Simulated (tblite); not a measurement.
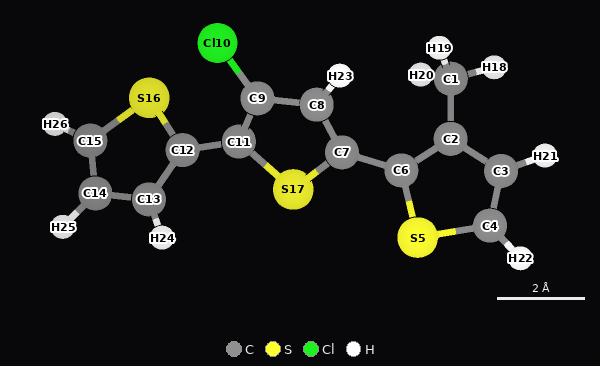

The starting structure (ball-and-stick view, seen at a tilt; atoms are numbered from 1 in the order of the input).

## Run report: C₁₃H₉ClS₃, geometry relaxation (part 1 of 2)

System: C₁₃H₉ClS₃, SMILES Cc1ccsc1-c1cc(Cl)c(-c2cccs2)s1.
Method: GFN2-xTB geometry optimisation, gas phase (tblite 0.8.0).

## Log
```
step      E/eV     max force
  0   -1270.33766    1.393
  1   -1270.43933    0.619
  2   -1270.46048    0.255
  3   -1270.46848    0.203
  4   -1270.47625    0.175
  5   -1270.48012    0.149
  6   -1270.48426    0.144
  7   -1270.48741    0.119
  8   -1270.48998    0.091
  9   -1270.49202    0.101
 10   -1270.49410    0.093
 11   -1270.49623    0.114
 12   -1270.49831    0.093
 13   -1270.50043    0.098
 14   -1270.50284    0.110
 15   -1270.50555    0.118
 16   -1270.50828    0.129
 17   -1270.51092    0.136
 18   -1270.51386    0.143
 19   -1270.51786    0.172
 20   -1270.52366    0.241
 21   -1270.53176    0.315
 22   -1270.54244    0.320
 23   -1270.55552    0.260
 24   -1270.56968    0.246
 25   -1270.58154    0.215
 26   -1270.58905    0.218
 27   -1270.59032    0.302
 28   -1270.59823    0.155
 29   -1270.60254    0.128
 30   -1270.61074    0.147
 31   -1270.61480    0.147
 32   -1270.61848    0.147
 33   -1270.62200    0.157
 34   -1270.62579    0.153
 35   -1270.62904    0.158
 36   -1270.63244    0.143
 37   -1270.63579    0.107
 38   -1270.63903    0.107
 39   -1270.64192    0.131
 40   -1270.64454    0.139
 41   -1270.64713    0.113
 42   -1270.64962    0.102
 43   -1270.65179    0.102
 44   -1270.65356    0.100
 45   -1270.65523    0.085
 46   -1270.65686    0.077
 47   -1270.65820    0.076
 48   -1270.65938    0.071
 49   -1270.66061    0.077
 50   -1270.66205    0.081
 51   -1270.66366    0.086
 52   -1270.66538    0.087
 53   -1270.66724    0.075
 54   -1270.66931    0.094
 55   -1270.67145    0.108
 56   -1270.67350    0.111
 57   -1270.67572    0.102
 58   -1270.67862    0.126
 59   -1270.68232    0.135
 60   -1270.68599    0.111
 61   -1270.68886    0.098
 62   -1270.69062    0.105
 63   -1270.69293    0.103
 64   -1270.69536    0.095
 65   -1270.69814    0.067
 66   -1270.69946    0.077
 67   -1270.70077    0.073
 68   -1270.70221    0.087
 69   -1270.70367    0.085
 70   -1270.70468    0.053
 71   -1270.70537    0.054
 72   -1270.70597    0.055
 73   -1270.70661    0.046
 74   -1270.70717    0.042
 75   -1270.70757    0.040
 76   -1270.70757    0.040
 77   -1270.70774    0.034
 78   -1270.70824    0.027
 79   -1270.70836    0.031
 80   -1270.70869    0.036
 81   -1270.70902    0.046
 82   -1270.70945    0.043
 83   -1270.70983    0.051
 84   -1270.71018    0.055
 85   -1270.71053    0.051
 86   -1270.71097    0.048
 87   -1270.71146    0.049
 88   -1270.71193    0.048
 89   -1270.71234    0.059
 90   -1270.71277    0.058
 91   -1270.71328    0.059
 92   -1270.71384    0.055
 93   -1270.71431    0.040
 94   -1270.71466    0.041
 95   -1270.71491    0.032
 96   -1270.71511    0.028
 97   -1270.71529    0.030
 98   -1270.71548    0.036
 99   -1270.71568    0.040
100   -1270.71587    0.029
101   -1270.71601    0.029
102   -1270.71611    0.026
103   -1270.71620    0.024
104   -1270.71629    0.026
105   -1270.71642    0.031
106   -1270.71657    0.034
107   -1270.71674    0.028
108   -1270.71691    0.029
109   -1270.71709    0.027
110   -1270.71730    0.033
111   -1270.71754    0.034
112   -1270.71775    0.036
113   -1270.71793    0.033
114   -1270.71811    0.031
115   -1270.71833    0.032
116   -1270.71861    0.035
117   -1270.71891    0.035
118   -1270.71917    0.035
119   -1270.71941    0.037
120   -1270.71969    0.036
121   -1270.71998    0.040
122   -1270.72024    0.031
123   -1270.72042    0.027
124   -1270.72056    0.029
125   -1270.72071    0.034
126   -1270.72085    0.027
127   -1270.72097    0.024
128   -1270.72108    0.021
129   -1270.72119    0.026
130   -1270.72129    0.023
131   -1270.72135    0.015
132   -1270.72140    0.013
133   -1270.72144    0.015
134   -1270.72150    0.019
135   -1270.72158    0.018
136   -1270.72166    0.018
137   -1270.72176    0.019
138   -1270.72186    0.023
139   -1270.72196    0.024
140   -1270.72206    0.021
141   -1270.72216    0.017
142   -1270.72224    0.015
143   -1270.72230    0.017
144   -1270.72237    0.017
145   -1270.72243    0.017
146   -1270.72249    0.016
147   -1270.72254    0.016
148   -1270.72260    0.019
149   -1270.72267    0.020
150   -1270.72277    0.020
151   -1270.72288    0.022
152   -1270.72298    0.017
153   -1270.72307    0.018
154   -1270.72314    0.018
155   -1270.72321    0.020
156   -1270.72327    0.017
157   -1270.72332    0.014
158   -1270.72337    0.016
159   -1270.72343    0.019
160   -1270.72351    0.026
161   -1270.72358    0.027
162   -1270.72365    0.022
163   -1270.72370    0.015
164   -1270.72377    0.018
165   -1270.72384    0.020
166   -1270.72391    0.018
167   -1270.72396    0.014
168   -1270.72399    0.012
169   -1270.72402    0.010
170   -1270.72404    0.011
171   -1270.72406    0.010
172   -1270.72408    0.009
173   -1270.72411    0.010
174   -1270.72414    0.011
175   -1270.72417    0.010
176   -1270.72420    0.010
177   -1270.72422    0.009
178   -1270.72424    0.009
179   -1270.72427    0.010
180   -1270.72429    0.009
181   -1270.72431    0.008
182   -1270.72432    0.007
183   -1270.72434    0.010
184   -1270.72436    0.014
185   -1270.72438    0.014
186   -1270.72441    0.010
187   -1270.72443    0.011
188   -1270.72444    0.010
189   -1270.72446    0.011
190   -1270.72449    0.010
191   -1270.72451    0.009
192   -1270.72453    0.011
193   -1270.72457    0.013
194   -1270.72461    0.014
195   -1270.72464    0.014
196   -1270.72467    0.012
197   -1270.72469    0.011
198   -1270.72473    0.015
199   -1270.72476    0.013
200   -1270.72479    0.011
201   -1270.72482    0.010
202   -1270.72484    0.011
203   -1270.72486    0.011
204   -1270.72487    0.006
205   -1270.72488    0.007
206   -1270.72489    0.007
207   -1270.72490    0.010
208   -1270.72492    0.013
209   -1270.72494    0.010
210   -1270.72496    0.010
211   -1270.72498    0.010
212   -1270.72500    0.010
213   -1270.72502    0.011
214   -1270.72504    0.009
215   -1270.72506    0.010
216   -1270.72508    0.013
217   -1270.72510    0.011
218   -1270.72511    0.009
219   -1270.72512    0.009
220   -1270.72513    0.009
221   -1270.72515    0.013
222   -1270.72517    0.015
223   -1270.72519    0.013
224   -1270.72521    0.010
225   -1270.72523    0.012
226   -1270.72525    0.013
227   -1270.72528    0.012
228   -1270.72531    0.010
229   -1270.72534    0.011
230   -1270.72537    0.014
231   -1270.72540    0.014
232   -1270.72542    0.012
233   -1270.72544    0.008
234   -1270.72545    0.006
235   -1270.72546    0.010
236   -1270.72547    0.007
237   -1270.72547    0.005
238   -1270.72548    0.004
```

## Trajectory as extended XYZ (Å, eV, eV/Å), 12 frames, from step=0 to step=238
```
26
Properties=species:S:1:pos:R:3:forces:R:3 step=0 energy=-1270.33766
C    -3.1343   -1.5299   -1.2337   -0.4580   0.0240  -0.0420
C    -3.2250   -0.0970   -0.7981    0.0630   0.3680   0.2890
C    -4.4076    0.6839   -0.8716   -0.1660   0.7050   0.0620
C    -4.2427    1.9804   -0.4270   -0.2490  -0.9780  -0.2640
S    -2.6489    2.2432    0.1274    0.0090   0.6050   0.0650
C    -2.1768    0.6384   -0.2585   -0.3640  -0.7750  -0.3390
C    -0.8276    0.1931    0.0075   -0.2900  -1.0360   0.7580
C    -0.4504   -0.8760    0.8019    0.0190   0.2440  -0.3000
C     0.9617   -1.0670    0.8414   -0.9550   0.4860  -0.4160
Cl    1.6464   -2.3131    1.7948    0.2320   0.0430  -0.0930
C     1.6296   -0.1357    0.0705    0.2380  -0.5870   0.5660
C     3.0454    0.0024   -0.1496    0.4330   1.2600   0.4060
C     3.8143    1.1380    0.0570    0.6260  -0.8010  -0.5580
C     5.1940    0.9305   -0.2927   -0.8520  -0.0490   0.2010
C     5.4177   -0.3386   -0.7419    0.1730   0.3880   0.1130
S     3.9908   -1.2865   -0.7534    0.3210  -0.6740  -0.1970
S     0.5382    0.9653   -0.6676    0.2320   0.5930  -0.4070
H    -4.0187   -1.8062   -1.8324    0.3560   0.1930   0.2680
H    -3.1061   -2.1913   -0.3602    0.0810   0.1200  -0.2110
H    -2.2482   -1.6957   -1.8418    0.0600  -0.0220   0.1120
H    -5.3660    0.3313   -1.2559    0.5140   0.0480   0.1450
H    -4.9763    2.7690   -0.3743    0.1900  -0.1990  -0.0170
H    -1.1609   -1.4917    1.3451    0.3090   0.2120  -0.1950
H     3.4154    2.0650    0.4224   -0.0030  -0.0080   0.0190
H     5.9653    1.6886   -0.2015   -0.3030  -0.2480  -0.0220
H     6.3495   -0.7778   -1.0620   -0.2160   0.0890   0.0570
26
Properties=species:S:1:pos:R:3:forces:R:3 step=21 energy=-1270.53176
C    -3.1437   -1.5062   -1.1767    0.0420   0.0210   0.0580
C    -3.2331   -0.0828   -0.7258    0.0020  -0.0140   0.0890
C    -4.4128    0.6914   -0.8471    0.0320   0.0020   0.0230
C    -4.2553    1.9837   -0.4641    0.0150  -0.0820  -0.0140
S    -2.6563    2.3107    0.0666    0.0510  -0.1500   0.0310
C    -2.1894    0.6457   -0.2031   -0.0150   0.1140  -0.1820
C    -0.8413    0.2011    0.0540   -0.1340  -0.0990  -0.0510
C    -0.4570   -0.9452    0.6996    0.0210   0.0950  -0.0320
C     0.9412   -1.1014    0.7369    0.0470   0.1070  -0.0560
Cl    1.7412   -2.3768    1.5706   -0.1100  -0.0450  -0.0670
C     1.6327   -0.0942    0.1101    0.1030  -0.0040   0.0280
C     3.0511    0.0278   -0.0786    0.0370  -0.0230  -0.0600
C     3.8186    1.1568    0.0042   -0.0600  -0.0150  -0.0310
C     5.1709    0.9371   -0.3230   -0.0390  -0.0810   0.0810
C     5.4189   -0.3608   -0.6394   -0.0320   0.0160  -0.1410
S     4.0140   -1.3389   -0.5665   -0.0790  -0.0260   0.0700
S     0.5389    1.0934   -0.5408   -0.0960  -0.1920   0.2300
H    -3.9862   -1.7456   -1.8256    0.1060   0.0200   0.0740
H    -3.1501   -2.1909   -0.3293   -0.0830   0.0190   0.0120
H    -2.2120   -1.6719   -1.7157   -0.0230   0.0050  -0.0230
H    -5.3447    0.2896   -1.2042    0.0220   0.0050  -0.0400
H    -4.9908    2.7630   -0.4657    0.0360   0.0380   0.0240
H    -1.1329   -1.6391    1.1660   -0.0110   0.0740  -0.0470
H     3.3985    2.0931    0.3179    0.0550   0.1480  -0.0450
H     5.9278    1.6990   -0.3092   -0.0060   0.0410   0.0060
H     6.3308   -0.8161   -0.9654    0.1190   0.0270   0.0630
26
Properties=species:S:1:pos:R:3:forces:R:3 step=43 energy=-1270.65179
C    -3.1521   -1.5153   -1.0186   -0.0140  -0.0230  -0.0470
C    -3.2217   -0.0686   -0.6599   -0.0230  -0.0090   0.0140
C    -4.3911    0.7078   -0.8279   -0.0240   0.0180   0.0410
C    -4.2276    2.0121   -0.4911    0.0050   0.0190   0.0030
S    -2.6278    2.3515    0.0305   -0.0220   0.0340   0.0260
C    -2.1722    0.6865   -0.1828    0.0210   0.0040  -0.0340
C    -0.8416    0.2354    0.0846    0.0260  -0.0290   0.0570
C    -0.4698   -1.0223    0.4784    0.0430  -0.0530   0.0040
C     0.9216   -1.1923    0.5319    0.0540  -0.0400  -0.0160
Cl    1.6363   -2.6964    0.9512   -0.0020  -0.0430   0.0280
C     1.6500   -0.0731    0.2003    0.0100   0.0120  -0.0040
C     3.0617    0.0639    0.0352    0.0040   0.0420  -0.0080
C     3.7883    1.2168   -0.1326    0.0370   0.0200  -0.0490
C     5.1522    0.9820   -0.3926   -0.0120  -0.0480  -0.0150
C     5.4525   -0.3439   -0.4363    0.0040  -0.0040   0.0580
S     4.0904   -1.3350   -0.1121    0.0130   0.0100  -0.0360
S     0.5617    1.2434   -0.1529    0.0160   0.0120  -0.0620
H    -3.8832   -1.7404   -1.7889   -0.0900   0.0150  -0.0460
H    -3.3697   -2.1510   -0.1609   -0.0090   0.0370   0.0470
H    -2.1657   -1.7757   -1.3941    0.0480   0.0140   0.0110
H    -5.3224    0.3052   -1.1843    0.0040  -0.0280  -0.0140
H    -4.9566    2.7974   -0.5142    0.0280   0.0180  -0.0120
H    -1.1549   -1.8012    0.7465   -0.0280  -0.0200   0.0010
H     3.3452    2.1957   -0.0813   -0.0100  -0.0090   0.0080
H     5.8820    1.7590   -0.5470   -0.0870  -0.0200  -0.0060
H     6.3935   -0.8189   -0.6354    0.0070   0.0700   0.0510
26
Properties=species:S:1:pos:R:3:forces:R:3 step=64 energy=-1270.69536
C    -3.2543   -1.5051   -0.9888   -0.0270  -0.0160  -0.0130
C    -3.2459   -0.0579   -0.6295    0.0210  -0.0060  -0.0050
C    -4.3716    0.7820   -0.7977    0.0160  -0.0170   0.0080
C    -4.1392    2.0733   -0.4527    0.0210  -0.0100   0.0040
S    -2.5260    2.3200    0.0764    0.0460   0.0160   0.0280
C    -2.1522    0.6336   -0.1571   -0.0100   0.0250  -0.0240
C    -0.8274    0.1348    0.0637   -0.0350  -0.0100  -0.0310
C    -0.4483   -1.1328    0.4197   -0.0090  -0.0070   0.0080
C     0.9459   -1.3083    0.4360    0.0150   0.0740   0.0270
Cl    1.6696   -2.8054    0.8635    0.0440  -0.0200  -0.0220
C     1.6633   -0.1817    0.1010    0.0650   0.0270  -0.0200
C     3.0711    0.0138   -0.0336    0.0510  -0.0400   0.0130
C     3.7213    1.1977   -0.2815   -0.0160   0.0080   0.0060
C     5.1142    1.0556   -0.4082   -0.0460   0.0710   0.0430
C     5.5256   -0.2293   -0.2501   -0.0160  -0.0430   0.0120
S     4.2158   -1.2986    0.0525   -0.0380  -0.0180   0.0290
S     0.5689    1.1348   -0.2313    0.0130  -0.0240   0.0060
H    -3.9916   -1.6781   -1.7689    0.0000  -0.0480  -0.0140
H    -3.5188   -2.1226   -0.1300   -0.0310   0.0350   0.0180
H    -2.2744   -1.8226   -1.3384   -0.0170   0.0160  -0.0560
H    -5.3137    0.4350   -1.1828   -0.0180  -0.0350   0.0400
H    -4.8227    2.8978   -0.4768    0.0150   0.0310  -0.0040
H    -1.1335   -1.9098    0.6962   -0.0010  -0.0210   0.0110
H     3.2006    2.1351   -0.3510   -0.0110   0.0380  -0.0520
H     5.7776    1.8796   -0.6027    0.0060  -0.0220   0.0060
H     6.5247   -0.6183   -0.2822   -0.0400  -0.0030  -0.0170
26
Properties=species:S:1:pos:R:3:forces:R:3 step=86 energy=-1270.71097
C    -3.3253   -1.5085   -0.9847   -0.0120  -0.0130  -0.0010
C    -3.2618   -0.0609   -0.6263    0.0190  -0.0260  -0.0220
C    -4.3645    0.8149   -0.7617    0.0110  -0.0310   0.0120
C    -4.0797    2.0985   -0.4272   -0.0160  -0.0090  -0.0020
S    -2.4470    2.2957    0.0574    0.0110  -0.0070   0.0170
C    -2.1366    0.5970   -0.1823   -0.0080   0.0120  -0.0100
C    -0.8181    0.0781    0.0213    0.0010   0.0140  -0.0150
C    -0.4274   -1.1863    0.3749    0.0010  -0.0070  -0.0410
C     0.9692   -1.3441    0.3929    0.0250   0.0200   0.0360
Cl    1.7188   -2.8378    0.7943    0.0000   0.0060  -0.0040
C     1.6744   -0.2066    0.0708    0.0180   0.0120  -0.0140
C     3.0781    0.0128   -0.0399    0.0100   0.0100   0.0230
C     3.7011    1.1984   -0.3468    0.0040   0.0010   0.0000
C     5.1004    1.0888   -0.4034    0.0010  -0.0350   0.0110
C     5.5366   -0.1710   -0.1352   -0.0020   0.0000  -0.0030
S     4.2467   -1.2566    0.1896    0.0050   0.0210   0.0060
S     0.5681    1.0960   -0.2609   -0.0040  -0.0040  -0.0060
H    -4.0821   -1.6655   -1.7505   -0.0010  -0.0020   0.0140
H    -3.5949   -2.1112   -0.1162    0.0050   0.0240  -0.0060
H    -2.3645   -1.8587   -1.3577   -0.0260   0.0250  -0.0010
H    -5.3305    0.4947   -1.1092   -0.0100  -0.0200   0.0180
H    -4.7365    2.9440   -0.4350   -0.0050   0.0450  -0.0030
H    -1.1023   -1.9752    0.6412   -0.0310  -0.0330   0.0040
H     3.1576    2.1113   -0.5164    0.0050  -0.0140  -0.0210
H     5.7546    1.9088   -0.6386    0.0030   0.0100   0.0180
H     6.5446   -0.5341   -0.1045   -0.0040  -0.0010  -0.0100
```

Timing: the GFN2-xTB geometry optimisation behind this (26 atoms in its input) took 4.9 s of wall time on one thread of Arm Neoverse V1. The host was shared with other jobs, which can slow a run.
